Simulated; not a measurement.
Geometry relaxation of CH2Si (part 1 of 2)

- system: CH2Si (slab, 8 atoms in the cell)
- method: DFT PBE+D3(BJ), scalar-relativistic, plane waves, PAW, no spin polarisation

The input holds or restrains some coordinates. Forces given for the steps count only the free coordinates.

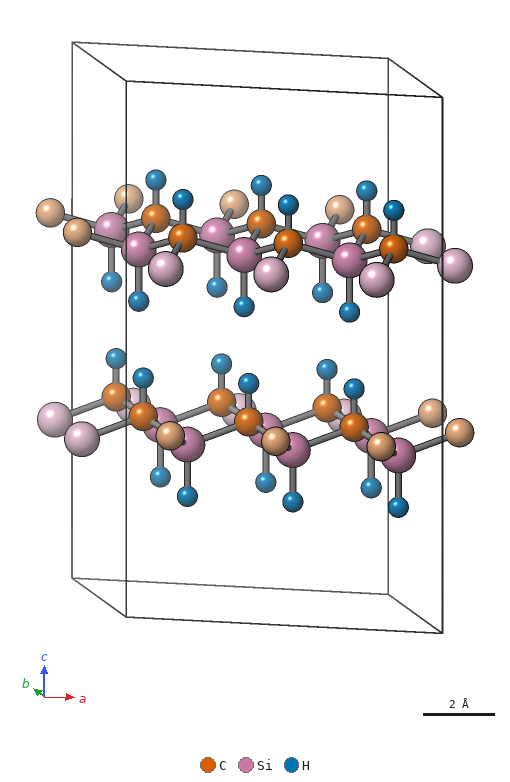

*The input geometry (ball-and-stick view of the 3 × 2 repeat of the cell, with the vacuum cut short, seen slightly off an axis; neighbours outside the cell are drawn fainter). An atom can appear more than once, as a periodic image.*

Key numbers

- outcome: converged under the restraints of the input
- electrons treated: 20
- free energy: −1838.7833 eV
- work function, top face: 1.72 eV
- work function, bottom face: 5.25 eV
- Fermi energy: −0.151 eV
- gap on the k-point mesh: 2.00 eV
- final volume: 199.81 Å³
- work function (upper face): 1.72 eV
- largest force (length of the vector) at the end, held atoms and coordinates included: 0.008 eV/Å
- hardware: 1 thread of Arm Neoverse N1, 98 GiB of memory available, shared host
- wall time: 2.8 min
- peak memory: 0.46 GiB

Input
```yaml
crystal:
  lattice:
    - [3.1097591891, 0.0, 0.0]
    - [-1.5548795945, 2.6931304574, 0.0]
    - [0.0, 0.0, 23.8580033792]
  atoms:
    - { symbol: C, position: [0.3333333333, 0.6666666667, 0.275449693] }
    - { symbol: Si, position: [0.6666666667, 0.3333333333, 0.2513140975] }
    - { symbol: H, position: [0.3333333333, 0.6666666667, 0.3217927365] }
    - { symbol: H, position: [0.6666666667, 0.3333333333, 0.1886159512] }
    - { symbol: C, position: [0.6666666667, 0.5, 0.4977160316] }
    - { symbol: Si, position: [0.3333333333, 0.8333333333, 0.4735341787] }
    - { symbol: H, position: [0.6666666667, 0.5, 0.5440845371] }
    - { symbol: H, position: [0.3333333333, 0.8333333333, 0.4108935929] }
basis:
  ecutwfc: 420
kpoints:
  mp_grid: { grid: [9, 9, 1] }
hamiltonian:
  xc: pbe
  dispersion: d3bj
scf:
  occupations: { method: gaussian, width: 0.05 }
output:
  forces: true
  eigenvalues: true
relax:
  adjacent_minimum: "off"
  f_tol: 0.003
  max_steps: 20
  constraints: [{ site: 3 }, { sites: [0, 1, 2, 4, 5, 6, 7], fix: xy }]
efield:
  axis: 3
  dipole_correction: true
  ramp_width: 0.04
```

Launched with:
```bash
dft run input.yaml --threads 1 --pin off --max-ram 3072MiB --backend cpu --events-out ev --progress --plain --runs-dir out
```

Output
```
Engine: dft, aarch64-unknown-linux-gnu
Pseudopotentials: kind: paw
Pseudopotential: C, paw, valence charge 4, recommended cutoff 420 eV (normal), C.paw
Pseudopotential: Si, paw, valence charge 4, recommended cutoff 420 eV (normal), Si.paw
Pseudopotential: H, paw, valence charge 1, recommended cutoff 420 eV (normal), H.paw
Functional definition: PBE
  parameter kappa = 0.804
  parameter beta = 0.06672455060314922
  exchange = pbe_x(kappa = kappa, mu = beta*pi^2/3)
  correlation = pbe_c(beta = beta)
Crystal: 8 atoms, lattice volume = 199.810 Å³
Basis set: ecut = 420 eV, 3859 PW (Γ), exchange–correlation on 48×48×320 points (8 copies of the dense FFT grid, shifted against one another)
Bands: 18, of which v1, the nominal top of the filled ones, is band 10 counted from 1 (9 counted from 0)
Symmetry: 1 space group operations
Space group: P1 (ITA 1), of the structure as read, at distance tolerance 5.8e-5 Å
k-points: 41 of 81 (time reversal used)
Non-local potential: C, projectors of the file, l = 0: 2, l = 1: 2, l = 2: 1
Non-local potential: Si, projectors of the file, l = 0: 2, l = 1: 2, l = 2: 2
Non-local potential: H, projectors of the file, l = 0: 2, l = 1: 1
PAW form: soft (Blöchl's): semilocal exchange-correlation on the pseudo side does not see the compensation charge
PAW one-centre angular grid: C, 110 points (default); XC on 64 Gauss nodes
PAW one-centre angular grid: Si, 110 points (default); XC on 64 Gauss nodes
PAW one-centre angular grid: H, 110 points (default); XC on 64 Gauss nodes
Initial density: superposition of atomic densities (neutral atoms: chi_scale 0, normalization atom), corrected by the library's trained network
Initial wavefunctions: pseudopotential atomic-orbital guess
Functional: x = pbe(κ = 0.804, μ = 0.2195149727645171), c = pbe(β = 0.06672455060314922)
SCF iter   1: F=—  HF=-1838.798564 eV  |F-HF|=—  |Δ(HF+E_count)|=         —  Δρ=2.40e-3  dr2=3.92e-2  ethr=1.77e-3  p=0.086 e·Å  D=7.76e-2 V/Å  ΔV_dip=-1.85 eV  dr2_dipole=5.67e-3  V_vac-E_F(+/−)=2.73/4.58 eV  ⟨swp⟩=8.3  Hψ=5493  notcnv=0  defer=4
efield: sawtooth ramp at fractional position 0.8464 (placed from the atoms, in the widest stretch of the axis that holds none; the zero of the levels goes with the place), width 0.0400; the density the first Hamiltonian is built on has a dipole p = 0.086 e·Å; the dipole correction subtracts the counter field D = 7.76e-2 V/Å, which shifts the + side's vacuum level by -1.85 eV against the − side's; the planar-averaged density in the ramp window peaks in size at 3.4e-5 e/Å³
preconditioner: auto → none  [insulator: Δε(μ)=3.184 eV  Ē_g=11.840 eV  σ=0.050 eV  W_gap=1.00  n_scr=14 (ndim 8)  ℏωp=11.7 eV  f_vac=0.546  D(μ)=0.00/eV (n_scr^D=0)  ε∞_Penn≈2.0]
SCF iter   2: F=—  HF=-1838.783002 eV  |F-HF|=—  |Δ(HF+E_count)|=   1.56e-2  Δρ=1.31e-3  dr2=5.82e-3  ethr=1.96e-4  p=0.142 e·Å  D=1.28e-1 V/Å  ΔV_dip=-3.06 eV  dr2_dipole=2.06e-4  V_vac-E_F(+/−)=2.02/5.08 eV  ⟨swp⟩=3.8  Hψ=1639  notcnv=0  defer=137
SCF iter   3: F=—  HF=-1838.783123 eV  |F-HF|=—  |Δ(HF+E_count)|=   1.21e-4  Δρ=5.27e-4  dr2=1.63e-3  ethr=2.91e-5  p=0.155 e·Å  D=1.40e-1 V/Å  ΔV_dip=-3.34 eV  dr2_dipole=1.98e-4  V_vac-E_F(+/−)=1.82/5.16 eV  ⟨swp⟩=2.1  Hψ=1139  notcnv=0  defer=137
SCF iter   4: F=—  HF=-1838.783058 eV  |F-HF|=—  |Δ(HF+E_count)|=   6.52e-5  Δρ=3.23e-4  dr2=8.05e-4  ethr=8.16e-6  p=0.165 e·Å  D=1.49e-1 V/Å  ΔV_dip=-3.56 eV  dr2_dipole=4.89e-5  V_vac-E_F(+/−)=1.74/5.30 eV  ⟨swp⟩=2.5  Hψ=1066  notcnv=0  defer=137
SCF iter   5: F=—  HF=-1838.782935 eV  |F-HF|=—  |Δ(HF+E_count)|=   1.23e-4  Δρ=1.29e-4  dr2=4.81e-5  ethr=4.03e-6  p=0.163 e·Å  D=1.48e-1 V/Å  ΔV_dip=-3.52 eV  dr2_dipole=8.58e-8  V_vac-E_F(+/−)=1.73/5.25 eV  ⟨swp⟩=1.7  Hψ=888  notcnv=0  defer=137
SCF iter   6: F=—  HF=-1838.782932 eV  |F-HF|=—  |Δ(HF+E_count)|=   2.40e-6  Δρ=3.70e-5  dr2=3.77e-6  ethr=2.40e-7  p=0.164 e·Å  D=1.48e-1 V/Å  ΔV_dip=-3.53 eV  dr2_dipole=4.32e-7  V_vac-E_F(+/−)=1.72/5.25 eV  ⟨swp⟩=2.4  Hψ=1033  notcnv=0  defer=137
SCF iter   7: F=—  HF=-1838.782935 eV  |F-HF|=—  |Δ(HF+E_count)|=   2.39e-6  Δρ=1.47e-5  dr2=7.23e-7  ethr=1.89e-8  p=0.163 e·Å  D=1.48e-1 V/Å  ΔV_dip=-3.53 eV  dr2_dipole=1.36e-7  V_vac-E_F(+/−)=1.72/5.25 eV  ⟨swp⟩=2.5  Hψ=970  notcnv=0  defer=137
iter 8 did not close the SCF: its close was put off until two iterations running show no level that it waits for move by more than its bar (scf_convergence_deferred on its scf_iter line)
SCF iter   8: F=-1838.782935 eV  HF=-1838.782935 eV  |F-HF|=6.73e-8  |Δ(HF+E_count)|=   5.94e-8  Δρ=6.86e-6  dr2=5.33e-8  ethr=1.12e-9  p=0.163 e·Å  D=1.48e-1 V/Å  ΔV_dip=-3.53 eV  dr2_dipole=1.02e-9  V_vac-E_F(+/−)=1.72/5.25 eV  ⟨swp⟩=15.8  Hψ=5035  notcnv=0
iter 9 did not close the SCF: its close was put off until two iterations running show no level that it waits for move by more than its bar (scf_convergence_deferred on its scf_iter line)
SCF iter   9: F=-1838.782935 eV  HF=-1838.782935 eV  |F-HF|=3.61e-9  |Δ(HF+E_count)|=   7.88e-8  Δρ=1.37e-6  dr2=2.36e-9  ethr=2.67e-10  p=0.163 e·Å  D=1.48e-1 V/Å  ΔV_dip=-3.53 eV  dr2_dipole=1.33e-10  V_vac-E_F(+/−)=1.72/5.25 eV  ⟨swp⟩=7.9  Hψ=3791  notcnv=0
iter 10 did not close the SCF: its close was put off until two iterations running show no level that it waits for move by more than its bar (scf_convergence_deferred on its scf_iter line)
SCF iter  10: F=-1838.782935 eV  HF=-1838.782935 eV  |F-HF|=2.32e-10  |Δ(HF+E_count)|=   4.30e-9  Δρ=2.78e-7  dr2=9.87e-11  ethr=1.18e-11  p=0.163 e·Å  D=1.48e-1 V/Å  ΔV_dip=-3.53 eV  dr2_dipole=1.16e-12  V_vac-E_F(+/−)=1.72/5.25 eV  ⟨swp⟩=2.1  Hψ=2286  notcnv=0
SCF iter  11: F=-1838.782935 eV  HF=-1838.782935 eV  |F-HF|=1.32e-11  |Δ(HF+E_count)|=  2.59e-10  Δρ=8.69e-8  dr2=1.51e-11  ethr=1.00e-12  p=0.163 e·Å  D=1.48e-1 V/Å  ΔV_dip=-3.53 eV  dr2_dipole=4.37e-14  V_vac-E_F(+/−)=1.72/5.25 eV  ⟨swp⟩=1.7  Hψ=2164  notcnv=0
SCF 1 converged in 11 iterations: F = -1838.782935 eV  dr2 = 1.51e-11
  greatest PAW one-centre occupation: 0.646 electrons in one spin orbital (limit 2), on the C atom at site 0 (counted from 0), in its partial waves of l = 0
relax step   1: F+E_penalty+E_count = -1838.78293481 eV  Δ(F+E_penalty+E_count) = +0.000e0 eV  max|allowed force component| = 7.451e-3 eV/Å  Δτ_max = 0.0000 Å  (11 SCF iters, dr2 threshold 2.25e-7 eV, accepted)
Initial density: handed on by an earlier stage of this run
Initial wavefunctions: those handed on with the density
iter 1 solved again at ethr=7.09e-5 eV; its pass at ethr=3.10e-3 eV (dr2=1.42e-2 eV) is discarded
SCF iter   1: F=—  HF=-1838.786163 eV  |F-HF|=—  |Δ(HF+E_count)|=         —  Δρ=2.96e-3  dr2=1.43e-2  ethr=7.09e-5  p=0.163 e·Å  D=1.48e-1 V/Å  ΔV_dip=-3.53 eV  dr2_dipole=4.00e-4  V_vac-E_F(+/−)=1.68/5.22 eV  ⟨swp⟩=1.8  Hψ=2931  notcnv=0  defer=143
efield: sawtooth ramp at fractional position 0.8464 (handed on by an earlier solve), width 0.0400; the density the first Hamiltonian is built on has a dipole p = 0.163 e·Å; the dipole correction subtracts the counter field D = 1.48e-1 V/Å, which shifts the + side's vacuum level by -3.53 eV against the − side's; the planar-averaged density in the ramp window peaks in size at 3.0e-7 e/Å³
preconditioner: auto → none  [insulator: Δε(μ)=2.063 eV  Ē_g=11.637 eV  σ=0.050 eV  W_gap=1.00  n_scr=14 (ndim 8)  ℏωp=11.7 eV  f_vac=0.555  D(μ)=0.00/eV (n_scr^D=0)  ε∞_Penn≈2.0]
SCF iter   2: F=—  HF=-1838.784889 eV  |F-HF|=—  |Δ(HF+E_count)|=   1.27e-3  Δρ=9.55e-4  dr2=6.49e-3  ethr=7.09e-5  p=0.178 e·Å  D=1.61e-1 V/Å  ΔV_dip=-3.85 eV  dr2_dipole=1.09e-3  V_vac-E_F(+/−)=1.52/5.37 eV  ⟨swp⟩=2.8  Hψ=1139  notcnv=0  defer=143
SCF iter   3: F=—  HF=-1838.783521 eV  |F-HF|=—  |Δ(HF+E_count)|=   1.37e-3  Δρ=1.00e-3  dr2=1.59e-3  ethr=3.25e-5  p=0.162 e·Å  D=1.47e-1 V/Å  ΔV_dip=-3.51 eV  dr2_dipole=7.81e-5  V_vac-E_F(+/−)=1.72/5.23 eV  ⟨swp⟩=2.7  Hψ=1075  notcnv=0  defer=143
SCF iter   4: F=—  HF=-1838.783335 eV  |F-HF|=—  |Δ(HF+E_count)|=   1.86e-4  Δρ=3.97e-4  dr2=2.35e-4  ethr=7.93e-6  p=0.164 e·Å  D=1.48e-1 V/Å  ΔV_dip=-3.54 eV  dr2_dipole=1.30e-6  V_vac-E_F(+/−)=1.71/5.25 eV  ⟨swp⟩=1.2  Hψ=1063  notcnv=0  defer=141
SCF iter   5: F=—  HF=-1838.783307 eV  |F-HF|=—  |Δ(HF+E_count)|=   2.87e-5  Δρ=9.08e-5  dr2=9.21e-6  ethr=1.18e-6  p=0.163 e·Å  D=1.48e-1 V/Å  ΔV_dip=-3.52 eV  dr2_dipole=8.02e-7  V_vac-E_F(+/−)=1.72/5.24 eV  ⟨swp⟩=2.3  Hψ=888  notcnv=0  defer=141
SCF iter   6: F=—  HF=-1838.783230 eV  |F-HF|=—  |Δ(HF+E_count)|=   7.66e-5  Δρ=2.55e-5  dr2=3.37e-6  ethr=4.61e-8  p=0.163 e·Å  D=1.48e-1 V/Å  ΔV_dip=-3.53 eV  dr2_dipole=5.30e-7  V_vac-E_F(+/−)=1.72/5.25 eV  ⟨swp⟩=2.1  Hψ=978  notcnv=0  defer=141
SCF iter   7: F=—  HF=-1838.783206 eV  |F-HF|=—  |Δ(HF+E_count)|=   2.38e-5  Δρ=7.87e-6  dr2=5.51e-8  ethr=1.69e-8  p=0.163 e·Å  D=1.48e-1 V/Å  ΔV_dip=-3.53 eV  dr2_dipole=6.42e-10  V_vac-E_F(+/−)=1.72/5.24 eV  ⟨swp⟩=2.0  Hψ=771  notcnv=0  defer=141
iter 8 did not close the SCF: its close was put off until two iterations running show no level that it waits for move by more than its bar (scf_convergence_deferred on its scf_iter line)
SCF iter   8: F=-1838.783206 eV  HF=-1838.783206 eV  |F-HF|=3.25e-9  |Δ(HF+E_count)|=   4.00e-8  Δρ=2.86e-6  dr2=8.06e-9  ethr=4.50e-11  p=0.163 e·Å  D=1.48e-1 V/Å  ΔV_dip=-3.53 eV  dr2_dipole=9.17e-11  V_vac-E_F(+/−)=1.72/5.24 eV  ⟨swp⟩=13.8  Hψ=5052  notcnv=0
iter 9 did not close the SCF: its close was put off until two iterations running show no level that it waits for move by more than its bar (scf_convergence_deferred on its scf_iter line)
SCF iter   9: F=-1838.783206 eV  HF=-1838.783206 eV  |F-HF|=7.89e-11  |Δ(HF+E_count)|=   5.10e-9  Δρ=7.59e-7  dr2=8.32e-10  ethr=4.03e-11  p=0.163 e·Å  D=1.48e-1 V/Å  ΔV_dip=-3.53 eV  dr2_dipole=2.85e-12  V_vac-E_F(+/−)=1.72/5.24 eV  ⟨swp⟩=3.4  Hψ=2809  notcnv=0
SCF iter  10: F=-1838.783206 eV  HF=-1838.783206 eV  |F-HF|=7.50e-12  |Δ(HF+E_count)|=  2.01e-10  Δρ=1.85e-7  dr2=3.89e-11  ethr=4.16e-12  p=0.163 e·Å  D=1.48e-1 V/Å  ΔV_dip=-3.53 eV  dr2_dipole=6.44e-14  V_vac-E_F(+/−)=1.72/5.24 eV  ⟨swp⟩=2.9  Hψ=2611  notcnv=0
SCF 2 converged in 10 iterations: F = -1838.783206 eV  dr2 = 3.89e-11
relax step   2: F+E_penalty+E_count = -1838.78320628 eV  Δ(F+E_penalty+E_count) = -2.715e-4 eV  max|allowed force component| = 3.859e-3 eV/Å  Δτ_max = 0.0299 Å  (10 SCF iters, accepted)
```
